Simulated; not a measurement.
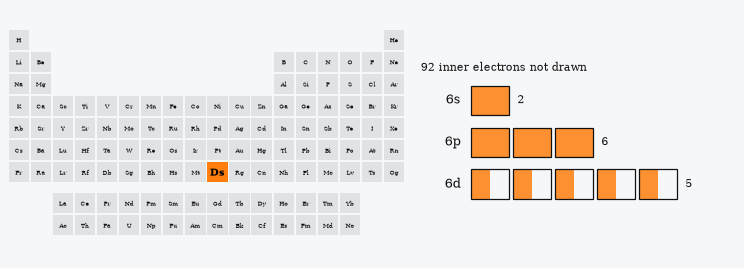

*Left, the place of darmstadtium in the periodic table; right, the outer shells as the input fills them: a box for each of the 2l + 1 orbitals, shaded by the share of the shell that is filled, with the electron count at the right.*

# Ds⁵⁺: atomic calculation

System: Ds⁵⁺ (Z = 110, 105 electrons) in the configuration [Rn] 5f14 6d5 (high spin).
Method: scalar-relativistic Kohn-Sham, r2SCAN, spin-polarised, spherical densities, finite nucleus (the in-house radial solver).

**Input**
```
Z 110
configuration [Rn] 5f14 6d5
relativity scalar-relativistic
functional r2scan,r2scan
spin polarised
nucleus finite rms 6.0522 fm
c 137.035999084
```

Energies in input and log are in hartree, lengths in bohr (the nuclear radius in fm).

**The program's output**
```
1s      1   1.0000       -6731.15531382
2s      1   1.0000       -1361.28495380
2p      1   3.0000       -1036.59817911
3s      1   1.0000        -365.14187232
3p      1   3.0000        -278.08484139
3d      1   5.0000        -222.98013440
4s      1   1.0000        -104.96438325
4p      1   3.0000         -76.71939604
4d      1   5.0000         -55.64748186
4f      1   7.0000         -35.81042781
5s      1   1.0000         -28.24867566
5p      1   3.0000         -18.97642396
5d      1   5.0000         -11.36372740
5f      1   7.0000          -4.36072132
6s      1   1.0000          -6.68931954
6p      1   3.0000          -4.25739361
6d      1   5.0000          -2.32940150
1s      2   1.0000       -6731.15614001
2s      2   1.0000       -1361.27338586
2p      2   3.0000       -1036.58764506
3s      2   1.0000        -365.14015748
3p      2   3.0000        -278.08283993
3d      2   5.0000        -222.97337158
4s      2   1.0000        -104.95704265
4p      2   3.0000         -76.71475583
4d      2   5.0000         -55.64058893
4f      2   7.0000         -35.80286796
5s      2   1.0000         -28.22512131
5p      2   3.0000         -18.95780575
5d      2   5.0000         -11.34857376
5f      2   7.0000          -4.32981506
6s      2   1.0000          -6.62453204
6p      2   3.0000          -4.11382600
6d      2   0.0000          -2.12212440
Etot -44674.45837574381
Ekin 58214.066077243726
Encl -118014.34486612809
Eh 15782.72372690612
Exc -656.9033137655681
err 7.95851918349017e-06
it 11
```

**Orbitals**

| orbital | occupation | energy (eV) | ⟨r⟩ (bohr) | outer maximum (bohr) |
| --- | --- | --- | --- | --- |
| 1s down | 1 | −183164.1 | 0.01016 | 0.00553 |
| 1s up | 1 | −183164.1 | 0.01016 | 0.00553 |
| 2s up | 1 | −37042.5 | 0.04261 | 0.0355 |
| 2s down | 1 | −37042.1 | 0.04261 | 0.0355 |
| 2p up | 3 | −28207.3 | 0.04255 | 0.0326 |
| 2p down | 3 | −28207.0 | 0.04255 | 0.0326 |
| 3s up | 1 | −9936.0 | 0.1110 | 0.103 |
| 3s down | 1 | −9936.0 | 0.1110 | 0.103 |
| 3p up | 3 | −7567.1 | 0.1201 | 0.110 |
| 3p down | 3 | −7567.0 | 0.1201 | 0.110 |
| 3d up | 5 | −6067.6 | 0.1108 | 0.0915 |
| 3d down | 5 | −6067.4 | 0.1108 | 0.0915 |
| 4s up | 1 | −2856.2 | 0.2370 | 0.227 |
| 4s down | 1 | −2856.0 | 0.2370 | 0.227 |
| 4p up | 3 | −2087.6 | 0.2643 | 0.253 |
| 4p down | 3 | −2087.5 | 0.2643 | 0.253 |
| 4d up | 5 | −1514.2 | 0.2731 | 0.256 |
| 4d down | 5 | −1514.1 | 0.2731 | 0.256 |
| 4f up | 7 | −974.451 | 0.2601 | 0.216 |
| 4f down | 7 | −974.246 | 0.2601 | 0.216 |
| 5s up | 1 | −768.686 | 0.4714 | 0.456 |
| 5s down | 1 | −768.045 | 0.4715 | 0.456 |
| 5p up | 3 | −516.375 | 0.5424 | 0.519 |
| 5p down | 3 | −515.868 | 0.5427 | 0.519 |
| 5d up | 5 | −309.223 | 0.6137 | 0.571 |
| 5d down | 5 | −308.810 | 0.6136 | 0.571 |
| 6s up | 1 | −182.026 | 0.9780 | 0.914 |
| 6s down | 1 | −180.263 | 0.9680 | 0.910 |
| 5f up | 7 | −118.661 | 0.7505 | 0.638 |
| 5f down | 7 | −117.820 | 0.7444 | 0.638 |
| 6p up | 3 | −115.850 | 1.210 | 1.11 |
| 6p down | 3 | −111.943 | 1.191 | 1.10 |
| 6d up | 5 | −63.386 | 1.587 | 1.41 |
| 6d down | 0 | −57.746 | 1.581 | 1.38 |

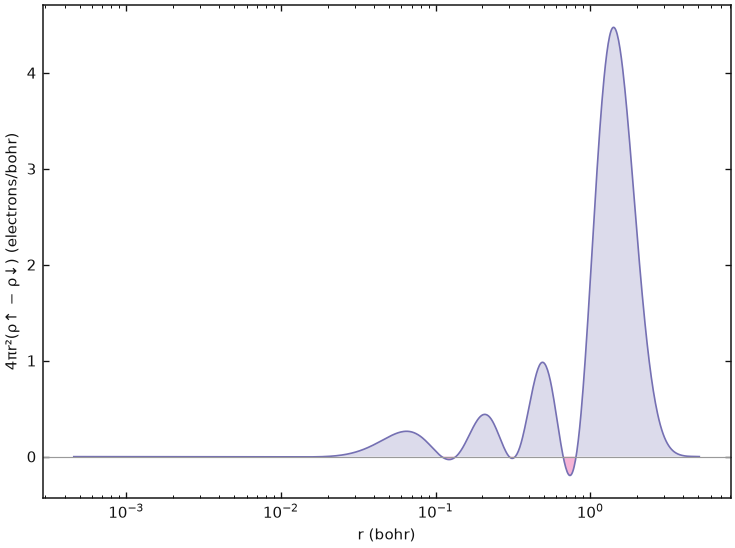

*The radial spin density.*

The curve integrates to 5 unpaired electrons, held by 6d (+5). Its largest value, 4.48 electrons/bohr, lies near r = 1.4 bohr. Regions of the opposite sign hold 0.019 electrons in all, from the polarisation of filled shells.

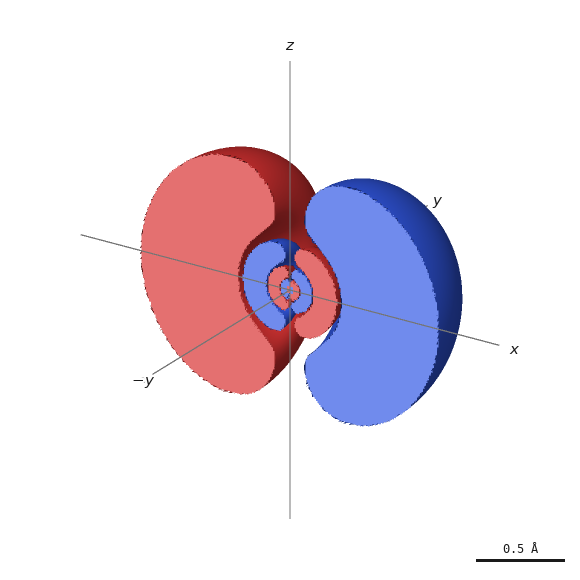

*One occupied orbital of up spin is shown. The surface of constant |ψ| that holds about 90 % of the electron is drawn, blue where ψ is positive and red where it is negative, with the half in front of the xz plane cut away and the cut face painted. The radial function comes from the spherical calculation and is multiplied by a real spherical harmonic; the overall sign is chosen so that the largest lobe of P(r) is positive; at the scalar-relativistic level it is the large component.*

It is 6p(x) of up spin. It has the nodal plane yz and 4 radial nodes, at r = 0.0465, 0.132, 0.295 and 0.636 bohr; only the outer 3 can be made out at this scale. The outermost maximum of P² lies at 1.11 bohr, ⟨r⟩ = 1.21 bohr, 90 % of the charge lies within 1.72 bohr, and the eigenvalue is −115.8 eV, with 3 electrons in the shell for this spin.

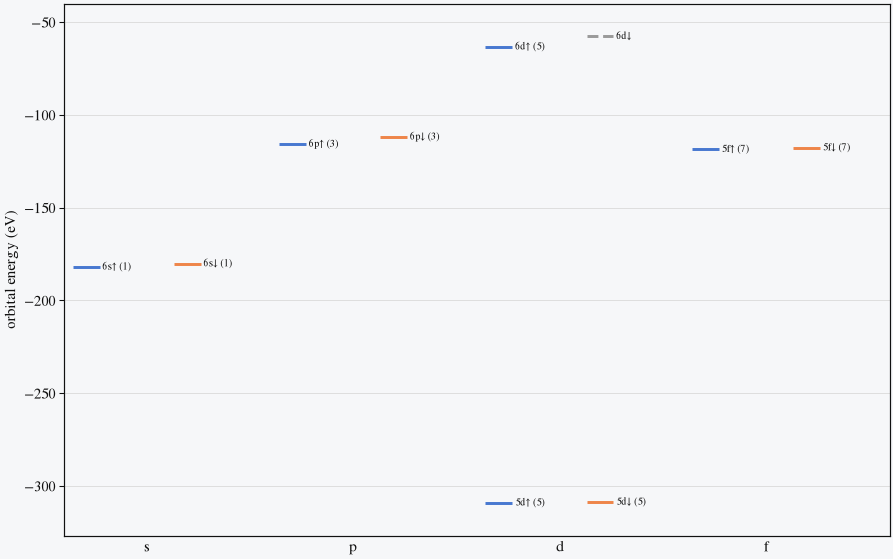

*The outer levels are drawn by angular momentum (occupations in brackets, up spins at the left of each column and down spins at the right, empty levels dashed).*

The highest occupied level is 6d up at −63.4 eV. The highest 7 occupied levels, from the top down, are 6d up (−63.4 eV), 6p down (−111.9 eV), 6p up (−115.8 eV), 5f down (−117.8 eV), 5f up (−118.7 eV), 6s down (−180.3 eV), 6s up (−182.0 eV). The lowest empty level drawn is 6d down at −57.7 eV. The largest exchange splitting (down less up) among the shells drawn in both spins is that of 6d, 5.64 eV.

**Results in brief**

```
                       quantity                      value
                        outcome                  converged
                   total energy        −44674.4584 hartree
                 kinetic energy         58214.0661 hartree
        electron–nucleus energy       −118014.3449 hartree
                 Hartree energy         15782.7237 hartree
    exchange–correlation energy        −656.903314 hartree
radius at density 0.001 e/bohr³                  3.19 bohr
                 SCF iterations                         11
                       hardware  1 CPU thread, shared host
```

Time and hardware: the run behind this took 0.2 s of wall time on one thread (processor not recorded).
